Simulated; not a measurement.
# Simulated STM of Pd(110)-(1x2)-Cl, hollow site, part 3 of 3

Wanted: filled- and empty-state images of Pd(110)-(1x2)-Cl, hollow site.

Plane-wave DFT, PBE-D3(BJ), built-in PAW (the session's first sound run).

So far, work function, upper face (eV): step 2 (relaxing the slab) 5.21; step 3 (band densities for the images) 5.22.

### Step 4. Another functional: hamiltonian.xc = "lda"

This step: plane-wave DFT, LDA, built-in PAW; Tersoff-Hamann images, but for the change named below.

The geometry is kept and the functional is LDA; other changes against the main runs: but for the change named below files and no dispersion term, which doesn't act on the electrons.

File input.yaml:

```yaml
crystal:
  lattice:
    - [7.78, 0.0, 0.0]
    - [0.0, 2.7506453788, 0.0]
    - [0.0, 0.0, 23.106176284]
  atoms:
    - { symbol: Pd, position: [0.0, 0.0, 0.3678670108] }
    - { symbol: Pd, position: [0.5, 0.0, 0.3678670108] }
    - { symbol: Pd, position: [0.25, 0.5, 0.4273888751] }
    - { symbol: Pd, position: [0.75, 0.5, 0.4273888751] }
    - { symbol: Pd, position: [-0.0066627579, 0.0, 0.4875197008] }
    - { symbol: Pd, position: [0.5066627579, 0.0, 0.4875197008] }
    - { symbol: Pd, position: [0.25, 0.5, 0.5437145513] }
    - { symbol: Pd, position: [0.75, 0.5, 0.5527409418] }
    - { symbol: Pd, position: [-0.0008807562, 0.0, 0.6083333407] }
    - { symbol: Pd, position: [0.5008807562, 0.0, 0.6083333407] }
    - { symbol: Cl, position: [0.25, 0.5, 0.6593099486] }
kpoints:
  mp_grid: { grid: [8, 22, 1] }
hamiltonian:
  xc: lda
scf:
  occupations: { method: fermi_dirac, width: 0.05 }
  convergence: { dr2_threshold: 1.0e-09 }
  n_extra_bands: 23
efield:
  axis: 3
  dipole_correction: true
  ramp_position: 0.97
  ramp_width: 0.06
output:
  band_densities: [{ e_range: [-0.7, 0] }, { e_range: [0, 0.7] }]
  write_potential: true
  write_density: true
  volumetric_format: npy
```

On the command line:

```
dft run input.yaml --threads 4 --pin off --max-ram 6144MiB --backend cpu --events-out ev --progress --plain --runs-dir out
```

Numbers of over 12 decimals in the logs are rounded to 6 here.

The program printed:

```text
[...]
Crystal: 11 atoms, lattice volume = 494.473 Å³
Basis set: ecut = 420 eV, 9687 PW (Γ)
Bands: 117, of which v1, the nominal top of the filled ones, is band 94 counted from 1 (93 counted from 0)
Symmetry: 4 space group operations
[...]
k-points: 60 of 176
[...]
SCF iter   1: F=—  HF=-69485.063680 eV  |F-HF|=—  |Δ(HF+E_count)|=         —  Δρ=1.16e-2  dr2=3.22e0  ethr=1.77e-3  p=-0.045 e·Å  D=-1.66e-2 V/Å  ΔV_dip=0.38 eV  dr2_dipole=8.70e-1  V_vac-E_F(+/−)=5.13/4.75 eV  ⟨swp⟩=8.1  Hψ=33090  notcnv=0  defer=385
[...]
SCF iter  15: F=-69484.914195 eV  HF=-69484.914195 eV  |F-HF|=3.42e-9  |Δ(HF+E_count)|=   1.02e-8  Δρ=2.48e-7  dr2=4.89e-10  ethr=1.00e-12  p=-0.041 e·Å  D=-1.50e-2 V/Å  ΔV_dip=0.35 eV  dr2_dipole=9.37e-12  V_vac-E_F(+/−)=5.55/5.21 eV  ⟨swp⟩=16.9  Hψ=31733  notcnv=0
SCF 1 converged in 15 iterations: F = -69484.914195 eV  dr2 = 4.89e-10
[...]
SCF converged after 15 iterations
Free energy (F): -69484.914195 eV
[...]
Internal energy: -69484.709031 eV  (E = F + TS)
E sigma→0 (E₀):  -69484.811613 eV
Entropy (-TS):   -0.205164 eV (-18.651 meV/atom)
Fermi energy:    2.469749 eV
Dipole field:    D = -0.015022 V/Å  (p = -0.041049 e·Å, saw-weighted, corrected)
Work function:   Φ+ = 5.5530 eV   Φ− = 5.2059 eV
[...]
--- Band table (eV; the first three rows and the last of 60) ---
  k-point 0: bands = [... 90 lower, 2.2580, 2.3290, 2.3389, 2.3544, 2.4337, 2.5254, 2.6736, 2.7235, ... 19 higher]
  k-point 1: bands = [... 90 lower, 2.1858, 2.2347, 2.2956, 2.3556, 2.4206, 2.5523, 2.6281, 2.7762, ... 19 higher]
  k-point 2: bands = [... 90 lower, 2.0600, 2.1214, 2.1774, 2.4411, 2.4924, 2.5169, 2.6323, 2.7149, ... 19 higher]
  k-point 59: bands = [... 90 lower, 2.5985, 2.6077, 2.6321, 2.6430, 5.0305, 5.0706, 5.0940, 5.1041, ... 19 higher]
--- Band densities, each state counted as filled ---
  window                                       electrons  max residual (eV)  cut levels
  e_range: [-0.7, 0]                           18.329545             3.9e-6           0
  e_range: [0, 0.7]                             5.931818             4.6e-4           0
```

Run time: 97 s. Hardware: 4 threads of Intel Xeon Platinum 8488C (Sapphire Rapids), shared host; peak memory 3.8 GiB.

Numbers from this step:

```yaml
energy_at_zero_smearing: -69484.8116 eV
work_function_upper_face: 5.553 eV
work_function_lower_face: 5.206 eV
dipole_along_the_normal: -0.04105 e·Å
decay_constant_at_minus_0p7_v: 1.360 Å⁻¹
decay_constant_at_plus_0p7_v: 1.263 Å⁻¹
step_between_the_vacuum_levels: 0.3471 eV
```

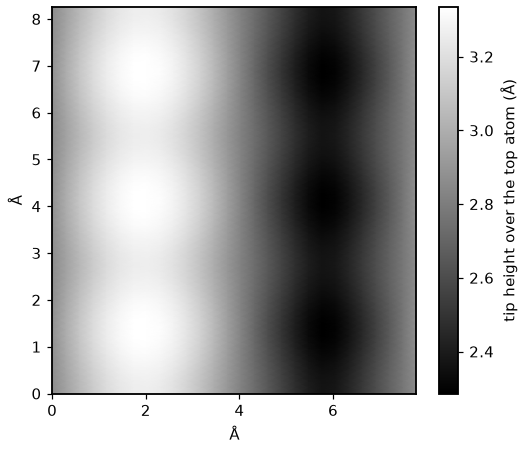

Tip height over the top atom over a1 and a2. Constant current at the density 2.144e-05 e/Å^3, sample bias -0.7 V. The cell is repeated, with its origin at the lower left corner.

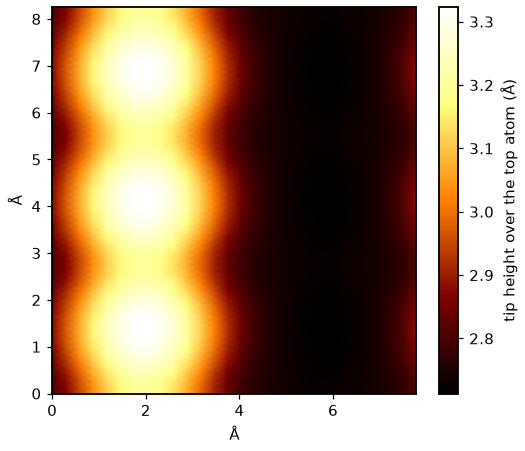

Tip height over the top atom over a1 and a2. Constant current at the density 1.582e-05 e/Å^3, sample bias +0.7 V. The cell is repeated, with its origin at the lower left corner.

The work function comes to 5.55 eV, +0.33 eV from the first level.

### Step 5. Another functional: hamiltonian.xc = "r2scan"

This step: plane-wave DFT, r2SCAN, built-in PAW; Tersoff-Hamann images, but for the change named below.

The geometry is kept and the functional is r2SCAN; other changes against the main runs: but for the change named below files, cutoff 420 → 500 and no dispersion term, which doesn't act on the electrons.

input.yaml, as its differences from that of step 4:

```diff
@@ -20,3 +20,3 @@
 hamiltonian:
-  xc: lda
+  xc: r2scan
 scf:
```

The program printed:

```text
[...]
Crystal: 11 atoms, lattice volume = 494.473 Å³
Basis set: ecut = 500 eV, 12419 PW (Γ), exchange–correlation on 240×96×720 points (64 copies of the dense FFT grid, shifted against one another)
Bands: 117, of which v1, the nominal top of the filled ones, is band 94 counted from 1 (93 counted from 0)
Symmetry: 4 space group operations
[...]
k-points: 60 of 176
[...]
SCF iter   1: F=—  HF=-70937.182900 eV  |F-HF|=—  |Δ(HF+E_count)|=         —  Δρ=1.39e-2  dr2=2.62e0  dr2_τ=1.11e-1  ethr=1.77e-3  p=-0.045 e·Å  D=-1.66e-2 V/Å  ΔV_dip=0.38 eV  dr2_dipole=5.82e-1  V_vac-E_F(+/−)=5.29/4.90 eV  ⟨swp⟩=8.3  Hψ=33046  notcnv=0  defer=401
[...]
SCF iter  20: F=-70937.243095 eV  HF=-70937.243095 eV  |F-HF|=1.89e-10  |Δ(HF+E_count)|=  7.71e-10  Δρ=1.35e-7  dr2=2.79e-10  dr2_τ=7.08e-12  ethr=1.00e-12  p=-0.066 e·Å  D=-2.41e-2 V/Å  ΔV_dip=0.56 eV  dr2_dipole=1.63e-11  V_vac-E_F(+/−)=5.34/4.78 eV  ⟨swp⟩=5.7  Hψ=18718  notcnv=0
SCF 1 converged in 20 iterations: F = -70937.243095 eV  dr2 = 2.79e-10
[...]
SCF converged after 20 iterations
an eigenvalue changed by more than its tolerance at an iteration that met the thresholds in force, so the SCF went on 2 times, its first undamped step at iteration 17: the last check found none over its tolerance
Free energy (F): -70937.243095 eV
[...]
Internal energy: -70937.055763 eV  (E = F + TS)
E sigma→0 (E₀):  -70937.149429 eV
Entropy (-TS):   -0.187332 eV (-17.030 meV/atom)
Fermi energy:    2.729355 eV
Dipole field:    D = -0.024108 V/Å  (p = -0.065878 e·Å, saw-weighted, corrected)
Work function:   Φ+ = 5.3367 eV   Φ− = 4.7797 eV
[...]
--- Band table (eV; the first three rows and the last of 60) ---
  k-point 0: bands = [... 90 lower, 2.5170, 2.5285, 2.5926, 2.6603, 2.6893, 2.7597, 2.9391, 3.1339, ... 19 higher]
  k-point 1: bands = [... 90 lower, 2.4398, 2.4513, 2.5423, 2.6044, 2.6805, 2.8577, 2.8983, 3.0225, ... 19 higher]
  k-point 2: bands = [... 90 lower, 2.2921, 2.3428, 2.3824, 2.7106, 2.7646, 2.7729, 2.9217, 3.0579, ... 19 higher]
  k-point 59: bands = [... 90 lower, 2.8582, 2.8705, 2.8932, 2.9028, 5.6080, 5.6596, 5.6721, 5.6849, ... 19 higher]
--- Band densities, each state counted as filled ---
  window                                       electrons  max residual (eV)  cut levels
  e_range: [-0.7, 0]                           17.943182             2.5e-6           0
  e_range: [0, 0.7]                             5.534091             4.3e-4           0
```

The job ended after 4 min (4 threads; peak memory 5.5 GiB).

Numbers from this step:

```
energy at zero smearing        : -70937.1494 eV
work function, upper face      : 5.337 eV
work function, lower face      : 4.780 eV
dipole along the normal        : -0.06588 e·Å
decay constant at -0.7 V       : 1.352 Å⁻¹
decay constant at +0.7 V       : 1.262 Å⁻¹
step between the vacuum levels : 0.5570 eV
```

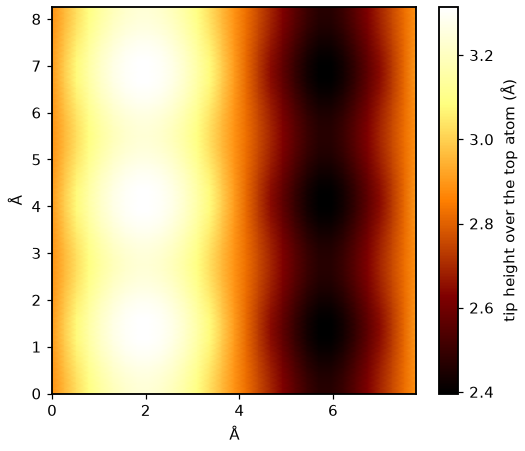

Tip height over the top atom over a1 and a2. Constant current at the density 1.665e-05 e/Å^3, sample bias -0.7 V. The cell is repeated, with its origin at the lower left corner.

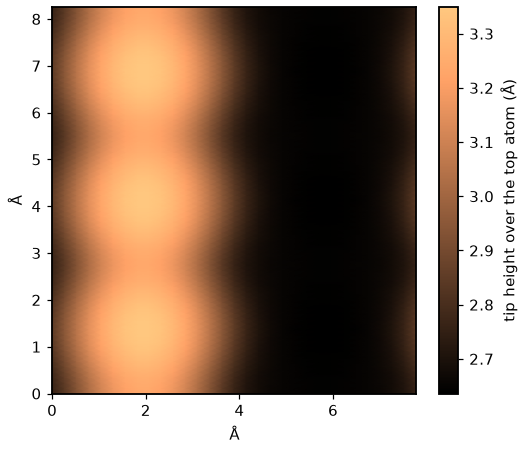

Tip height over the top atom over a1 and a2. Constant current at the density 1.283e-05 e/Å^3, sample bias +0.7 V. The cell is repeated, with its origin at the lower left corner.

The work function comes to 5.34 eV, +0.11 eV from the first level.

### Step 6. The same run with other settings

This step: plane-wave DFT, PBE-D3(BJ), built-in PAW; Tersoff-Hamann images.

A run with a changed input: it repeats the earlier run that gave the images with kpoints.mp_grid.grid from [8, 22, 1] to [2, 6, 1]; its output block differs too.

input.yaml, as its differences from that of step 5:

```diff
@@ -18,5 +18,6 @@
 kpoints:
-  mp_grid: { grid: [8, 22, 1] }
+  mp_grid: { grid: [2, 6, 1] }
 hamiltonian:
-  xc: r2scan
+  xc: pbe
+  dispersion: d3bj
 scf:
```

The program printed:

```text
[...]
Crystal: 11 atoms, lattice volume = 494.473 Å³
Basis set: ecut = 420 eV, 9687 PW (Γ)
Bands: 117, of which v1, the nominal top of the filled ones, is band 94 counted from 1 (93 counted from 0)
Symmetry: 4 space group operations
[...]
k-points: 8 of 12
[...]
SCF iter   1: F=—  HF=-70809.445110 eV  |F-HF|=—  |Δ(HF+E_count)|=         —  Δρ=8.33e-3  dr2=2.09e0  ethr=1.77e-3  p=-0.045 e·Å  D=-1.66e-2 V/Å  ΔV_dip=0.38 eV  dr2_dipole=4.74e-1  V_vac-E_F(+/−)=4.95/4.56 eV  ⟨swp⟩=8.9  Hψ=4479  notcnv=0  defer=42
[...]
SCF iter  15: F=-70809.396870 eV  HF=-70809.396870 eV  |F-HF|=2.91e-11  |Δ(HF+E_count)|=   3.29e-9  Δρ=1.73e-7  dr2=2.78e-10  ethr=1.00e-12  p=-0.049 e·Å  D=-1.80e-2 V/Å  ΔV_dip=0.41 eV  dr2_dipole=2.93e-12  V_vac-E_F(+/−)=5.24/4.83 eV  ⟨swp⟩=17.4  Hψ=4006  notcnv=0
SCF 1 converged in 15 iterations: F = -70809.396870 eV  dr2 = 2.78e-10
[...]
SCF converged after 15 iterations
Free energy (F): -70809.396870 eV
[...]
Internal energy: -70809.209498 eV  (E = F + TS)
E sigma→0 (E₀):  -70809.303184 eV
Entropy (-TS):   -0.187372 eV (-17.034 meV/atom)
Fermi energy:    2.810759 eV
Dipole field:    D = -0.017962 V/Å  (p = -0.049083 e·Å, saw-weighted, corrected)
Work function:   Φ+ = 5.2430 eV   Φ− = 4.8279 eV
[...]
--- Band table (eV; the first three rows and the last of 8) ---
  k-point 0: bands = [... 90 lower, 2.6208, 2.6667, 2.6820, 2.7248, 2.7715, 2.8533, 3.0141, 3.1209, ... 19 higher]
  k-point 1: bands = [... 90 lower, 2.3862, 2.4475, 2.4724, 2.7116, 2.7499, 2.9927, 3.3577, 3.4215, ... 19 higher]
  k-point 2: bands = [... 90 lower, 2.5241, 2.5407, 2.6663, 2.9186, 3.0013, 3.1146, 4.4545, 4.4800, ... 19 higher]
  k-point 7: bands = [... 90 lower, 2.9495, 2.9627, 2.9722, 3.0068, 5.4492, 5.4856, 5.5032, 5.5244, ... 19 higher]
--- Band densities, each state counted as filled ---
  window                                       electrons  max residual (eV)  cut levels
  e_range: [-0.7, 0]                           18.833333             2.8e-6           0
  e_range: [0, 0.7]                             6.500000             1.5e-4           0
```

The job ended after 12 s (4 threads; peak memory 1.5 GiB).

```
                                    quantity  this run  earlier run  difference
              work function, upper face (eV)     5.243        5.223       0.020
              work function, lower face (eV)     4.828        4.805       0.023
               dipole along the normal (e·Å)  -0.04908     -0.04949      4.0e-4
              decay constant at -0.7 V (Å⁻¹)     1.305        1.319      -0.014
corrugation at -0.7 V, setpoint from 3 Å (Å)     1.044        1.045     -0.0019
              decay constant at +0.7 V (Å⁻¹)     1.259        1.212       0.048
corrugation at +0.7 V, setpoint from 3 Å (Å)    0.5735       0.5775     -0.0040
```

What moves beyond 0.01 in its unit (for the dipole 0.5 % and 5e-5 e·Å, for corrugations under 0.1 Å a tenth of their size): decay constant at +0.7 V (+0.0476 Å⁻¹), work function, lower face (+0.0233 eV), work function, upper face (+0.0199 eV), dipole along the normal (+0.000403 e·Å) and decay constant at -0.7 V (-0.0139 Å⁻¹).

The change shows in the results, which are not taken further.

### Step 7. Varying the input

Another changed input: it repeats the earlier run that gave the images with kpoints.mp_grid.grid from [8, 22, 1] to [5, 15, 1] and basis.ecutwfc to 33.1 Ry; its output block differs too.

input.yaml, as its differences from that of step 6:

```diff
@@ -18,3 +18,3 @@
 kpoints:
-  mp_grid: { grid: [2, 6, 1] }
+  mp_grid: { grid: [5, 15, 1] }
 hamiltonian:
@@ -36 +36,3 @@
   volumetric_format: npy
+basis:
+  ecutwfc: "33.1 Ry"
```

The program printed:

```text
[...]
Crystal: 11 atoms, lattice volume = 494.473 Å³
Basis set: ecut = 450.348442 eV, 10797 PW (Γ)
Bands: 117, of which v1, the nominal top of the filled ones, is band 94 counted from 1 (93 counted from 0)
Symmetry: 4 space group operations
[...]
k-points: 24 of 75
[...]
SCF iter   1: F=—  HF=-70809.443643 eV  |F-HF|=—  |Δ(HF+E_count)|=         —  Δρ=8.29e-3  dr2=2.50e0  ethr=1.77e-3  p=-0.045 e·Å  D=-1.66e-2 V/Å  ΔV_dip=0.38 eV  dr2_dipole=6.74e-1  V_vac-E_F(+/−)=4.94/4.56 eV  ⟨swp⟩=8.1  Hψ=13150  notcnv=0  defer=146
[...]
SCF iter  15: F=-70809.398127 eV  HF=-70809.398127 eV  |F-HF|=5.68e-10  |Δ(HF+E_count)|=   3.77e-9  Δρ=1.65e-7  dr2=3.05e-10  ethr=1.00e-12  p=-0.049 e·Å  D=-1.79e-2 V/Å  ΔV_dip=0.41 eV  dr2_dipole=1.86e-14  V_vac-E_F(+/−)=5.22/4.81 eV  ⟨swp⟩=17.3  Hψ=11632  notcnv=0
SCF 1 converged in 15 iterations: F = -70809.398127 eV  dr2 = 3.05e-10
[...]
SCF converged after 15 iterations
Free energy (F): -70809.398127 eV
[...]
Internal energy: -70809.196388 eV  (E = F + TS)
E sigma→0 (E₀):  -70809.297257 eV
Entropy (-TS):   -0.201738 eV (-18.340 meV/atom)
Fermi energy:    2.827713 eV
Dipole field:    D = -0.017929 V/Å  (p = -0.048993 e·Å, saw-weighted, corrected)
Work function:   Φ+ = 5.2235 eV   Φ− = 4.8092 eV
[...]
--- Band table (eV; the first three rows and the last of 24) ---
  k-point 0: bands = [... 90 lower, 2.6243, 2.6857, 2.6927, 2.7368, 2.7880, 2.8803, 3.0354, 3.1321, ... 19 higher]
  k-point 1: bands = [... 90 lower, 2.4990, 2.5058, 2.5761, 2.7750, 2.8188, 2.9696, 2.9822, 3.0256, ... 19 higher]
  k-point 2: bands = [... 90 lower, 2.3781, 2.4630, 2.5176, 2.7094, 2.7646, 2.9615, 3.1777, 3.2729, ... 19 higher]
  k-point 23: bands = [... 90 lower, 2.9262, 2.9386, 2.9532, 2.9945, 4.7878, 4.8557, 5.9904, 6.1199, ... 19 higher]
--- Band densities, each state counted as filled ---
  window                                       electrons  max residual (eV)  cut levels
  e_range: [-0.7, 0]                           18.613333             4.1e-6           0
  e_range: [0, 0.7]                             5.466667             1.9e-4           0
```

Run time: 43 s. Hardware: 4 threads; peak memory 2.5 GiB; 2.8 min of CPU time.

```
                                    quantity  this run  earlier run  difference
              work function, upper face (eV)     5.223        5.223      4.0e-4
              work function, lower face (eV)     4.809        4.805      0.0046
               dipole along the normal (e·Å)  -0.04899     -0.04949      4.9e-4
              decay constant at -0.7 V (Å⁻¹)     1.317        1.319     -0.0017
corrugation at -0.7 V, setpoint from 3 Å (Å)     1.043        1.045     -0.0023
              decay constant at +0.7 V (Å⁻¹)     1.219        1.212      0.0070
corrugation at +0.7 V, setpoint from 3 Å (Å)    0.6599       0.5775       0.082
```

What moves beyond 0.01 in its unit (for the dipole 0.5 % and 5e-5 e·Å, for corrugations under 0.1 Å a tenth of their size): corrugation at +0.7 V, setpoint from 3 Å (+0.0824 Å) and dipole along the normal (+0.000492 e·Å).

The change shows in the results, which are not taken further.

### Step 8. Outcome

```yaml
work_function: 5.22 eV
filled_states_sample_bias_minus_0p2_v_setpoint_the_mean_density_at_3_a: corrugation 1.6 Å, highest over Cl
filled_states_sample_bias_minus_0p2_v_setpoint_the_mean_density_at_5_a: corrugation 1.0 Å, highest over Cl
filled_states_sample_bias_minus_0p7_v_setpoint_the_mean_density_at_3_a: corrugation 1.0 Å, highest over Cl
filled_states_sample_bias_minus_0p7_v_setpoint_the_mean_density_at_5_a: corrugation 0.69 Å, highest over Cl
filled_states_sample_bias_minus_1p5_v_setpoint_the_mean_density_at_3_a: corrugation 0.94 Å, highest over Cl
filled_states_sample_bias_minus_1p5_v_setpoint_the_mean_density_at_5_a: corrugation 0.64 Å, highest over Cl
empty_states_sample_bias_plus_0p2_v_setpoint_the_mean_density_at_3_a: corrugation 1.5 Å, highest over Cl
empty_states_sample_bias_plus_0p2_v_setpoint_the_mean_density_at_5_a: corrugation 1.0 Å, highest over Cl
empty_states_sample_bias_plus_0p7_v_setpoint_the_mean_density_at_3_a: corrugation 0.58 Å, highest over Cl
empty_states_sample_bias_plus_0p7_v_setpoint_the_mean_density_at_5_a: corrugation 0.25 Å, highest over Cl
empty_states_sample_bias_plus_1p5_v_setpoint_the_mean_density_at_3_a: corrugation 0.42 Å, highest over Cl
empty_states_sample_bias_plus_1p5_v_setpoint_the_mean_density_at_5_a: corrugation 0.21 Å, highest over Cl
```

The bright spots lie over Cl in the filled states and over Cl in the empty states, with corrugations from 0.21 to 1.6 Å. Between 3 and 5 Å the density falls as exp(−2κz) with κ from 1.14 to 1.35 Å⁻¹, so the current drops by a factor of 9.7 to 15 per ångström. The Tersoff-Hamann model takes an s-wave tip and leaves out forces between tip and sample. The in-plane cell was held at the value typed in, not relaxed. Spin-orbit coupling is left out, which matters for the bands of elements this heavy.

[Logs are printed without paths, hosts, clocks, repeated set-up lines and the standing remarks that a program may print on its own settings, such as how far it seeks lower states.]

[Hosts, paths, dates, database ids (printed as entryN), source tags and the programs' standing remarks are cut or masked in the printed files.]
